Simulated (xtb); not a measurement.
**[C2H2NSe2]− (SMILES N#C[Se]C[Se-]): GFN0-xTB**

What is the energy change on altering one bond length of [C2H2NSe2]− at GFN0-xTB? 

The results are computed with xtb 6.7.1.

3 further runs of the same task are left out: 3 set aside as unsound or not needed.

### 1 The structure to begin with

[C2H2NSe2]−: 7 atoms, total charge -1, spin state singlet. SMILES: `N#C[Se]C[Se-]`. The shape comes from GFN2-xTB, which is rough for such elements, and wasn't checked as a minimum. This is one conformer, not always the lowest.

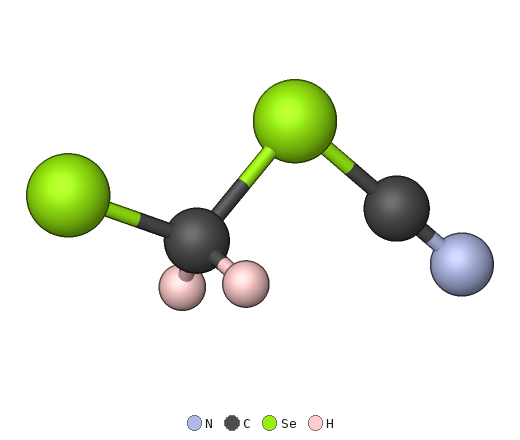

The structure, seen from a chosen angle (nitrogen light blue, carbon dark grey, selenium green, hydrogen pink).

### 2 Energy and gradient at GFN0-xTB

Input file coord:

```
$coord
      1.161066628231     -4.018427014972      3.318113410447  n
      1.519812235730     -2.868245209218      1.500896077223  c
      2.079001093268     -1.082567405014     -1.340571712810  se
     -0.793741664127      1.455504855709     -0.727771325116  c
     -1.186540136391      3.954327504824     -3.252898961886  se
     -2.467434298185      0.261745965522     -0.587950489155  h
     -0.312144961266      2.297661303149      1.090164104035  h
$end
```

On the command line:

```
$ xtb coord --gfn0 --chrg -1 --json --grad -P 1 > out.txt
```

What it wrote:

```text
* xtb version 6.7.1
[...]
          :  # basis functions                  36          :
[...]
          :  # electrons                        28          :
[...]
 Zeroth order Hamiltonian       ...        0 min,  0.000 sec ( 11.128%)
[...]
         ::                     SUMMARY                     ::
         :::::::::::::::::::::::::::::::::::::::::::::::::::::
         :: total energy             -16.243084895215 Eh    ::
         :: gradient norm              0.044153022103 Eh/a0 ::
         :: HOMO-LUMO gap              2.845053084873 eV    ::
         ::.................................................::
         :: H0 energy                -15.109317920444 Eh    ::
         :: repulsion energy           0.155145803011 Eh    ::
         :: electrostat energy        -1.275751063324 Eh    ::
         :: -> Gsolv                   0.000000000000 Eh    ::
         ::    -> Gsasa                0.000000000000 Eh    ::
         ::    -> Gshift               0.000000000000 Eh    ::
         :: dispersion energy         -0.002311944700 Eh    ::
         :: short-range corr.         -0.010849769757 Eh    ::
         :: add. restraining           0.000000000000 Eh    ::
         :: total charge              -1.000000000000 e     ::
         :::::::::::::::::::::::::::::::::::::::::::::::::::::
[...]
        14        2.0000           -0.3963803             -10.7861 (HOMO)
        15                         -0.2918265              -7.9410 (LUMO)
[...]
     #   Z          covCN         q      C6AA      α(0)
     1   7 n        0.918    -0.875    46.711     9.887
     2   6 c        1.889     0.469    21.714     7.517
     3  34 se       2.003    -0.331   238.769    26.998
     4   6 c        3.767     0.088    21.445     6.680
     5  34 se       1.047    -0.443   240.138    27.170
     6   1 h        0.925     0.046     2.375     2.410
     7   1 h        0.925     0.045     2.379     2.412
[...]
     #   Z sym  total        # sym  WBO       # sym  WBO       # sym  WBO
 ---------------------------------------------------------------------------
     1   7 n    2.845 --     2 c    2.611     3 se   0.202
     2   6 c    3.839 --     1 n    2.611     3 se   1.199
     3  34 se   2.394 --     2 c    1.199     4 c    0.905     1 n    0.202
     4   6 c    3.962 --     5 se   1.081     7 h    0.964     6 h    0.964
                             3 se   0.905
     5  34 se   1.201 --     4 c    1.081
     6   1 h    0.988 --     4 c    0.964
     7   1 h    0.988 --     4 c    0.964
 ---------------------------------------------------------------------------
[...]
          | TOTAL ENERGY              -16.243084895215 Eh   |
          | GRADIENT NORM               0.044153022103 Eh/α |
          | HOMO-LUMO GAP               2.845053084873 eV   |
           -------------------------------------------------
[...]
```

Standard error:

```text
normal termination of xtb
```

It took 0.03 s on 1 thread of Intel Xeon Platinum 8488C (Sapphire Rapids), shared host.

### 3 The distorted shape, same level

Input file mol.xyz:

```xyz
7

N      0.570032    -2.268175     1.981375
C      0.759872    -1.659525     1.019745
Se     1.100160    -0.572870    -0.709400
C     -0.420030     0.770220    -0.385120
Se    -0.627890     2.092540    -1.721360
H     -1.305710     0.138510    -0.311130
H     -0.165180     1.215870     0.576890
```

On the command line:

```
$ xtb --chrg -1 --gfn 0 --grad -P 1 -- mol.xyz > run.log
```

What it wrote, cut to the lines that bear on the results:

```text
* xtb version 6.7.1
[...]
          :  # basis functions                  36          :
[...]
          :  # electrons                        28          :
[...]
 Zeroth order Hamiltonian       ...        0 min,  0.000 sec ( 12.390%)
[...]
         ::                     SUMMARY                     ::
         :::::::::::::::::::::::::::::::::::::::::::::::::::::
         :: total energy             -16.227726341424 Eh    ::
         :: gradient norm              0.069629286281 Eh/a0 ::
         :: HOMO-LUMO gap              2.875756281401 eV    ::
         ::.................................................::
         :: H0 energy                -15.079112287693 Eh    ::
         :: repulsion energy           0.141092438344 Eh    ::
         :: electrostat energy        -1.276510607645 Eh    ::
         :: -> Gsolv                   0.000000000000 Eh    ::
         ::    -> Gsasa                0.000000000000 Eh    ::
         ::    -> Gshift               0.000000000000 Eh    ::
         :: dispersion energy         -0.002252855515 Eh    ::
         :: short-range corr.         -0.010943028915 Eh    ::
         :: add. restraining           0.000000000000 Eh    ::
         :: total charge              -1.000000000000 e     ::
         :::::::::::::::::::::::::::::::::::::::::::::::::::::
[...]
        14        2.0000           -0.3962205             -10.7817 (HOMO)
        15                         -0.2905384              -7.9060 (LUMO)
[...]
     #   Z sym  total        # sym  WBO       # sym  WBO       # sym  WBO
 ---------------------------------------------------------------------------
     1   7 N    2.957 --     2 C    2.776     3 Se   0.170
     2   6 C    3.774 --     1 N    2.776     3 Se   0.977
     3  34 Se   2.182 --     2 C    0.977     4 C    0.942     1 N    0.170
     4   6 C    3.964 --     5 Se   1.073     7 H    0.964     6 H    0.964
                             3 Se   0.942
     5  34 Se   1.195 --     4 C    1.073
     6   1 H    0.989 --     4 C    0.964
     7   1 H    0.989 --     4 C    0.964
 ---------------------------------------------------------------------------
[...]
          | TOTAL ENERGY              -16.227726341424 Eh   |
          | GRADIENT NORM               0.069629286281 Eh/α |
          | HOMO-LUMO GAP               2.875756281401 eV   |
           -------------------------------------------------
[...]
```

Standard error:

```text
normal termination of xtb
```

Run time: 0.026 s. Hardware: 1 thread of Intel Xeon Platinum 8488C (Sapphire Rapids), shared host.

### 4 What came out

Level: GFN0-xTB.

```
                                                          quantity         value
                                         first shape: total energy  -16.24308 Eh
                                          first shape: HOMO energy     -10.79 eV
                                          first shape: LUMO energy      -7.94 eV
                                        first shape: HOMO–LUMO gap       2.85 eV
                                    first shape: dispersion energy  -6.07 kJ/mol
                             first shape: largest force on an atom    1.393 eV/Å
                       first shape: mean polarisability (D4 model)    83.1 bohr³
                                     distorted shape: total energy  -16.22773 Eh
                                      distorted shape: HOMO energy     -10.78 eV
                                      distorted shape: LUMO energy      -7.91 eV
                                    distorted shape: HOMO–LUMO gap       2.88 eV
                                distorted shape: dispersion energy  -5.91 kJ/mol
                         distorted shape: largest force on an atom    2.304 eV/Å
                   distorted shape: mean polarisability (D4 model)    83.1 bohr³
energy change with the C2–Se3 bond stretched from 1.800 to 2.070 Å      0.418 eV
```

With the C2–Se3 bond stretched from 1.800 to 2.070 Å the energy rises by 0.42 eV (40.3 kJ/mol). The first shape isn't relaxed at this level, so the change isn't measured from a minimum. The largest force (first shape) is 1.39 eV/Å: the shape isn't a stationary point for this species at this level.
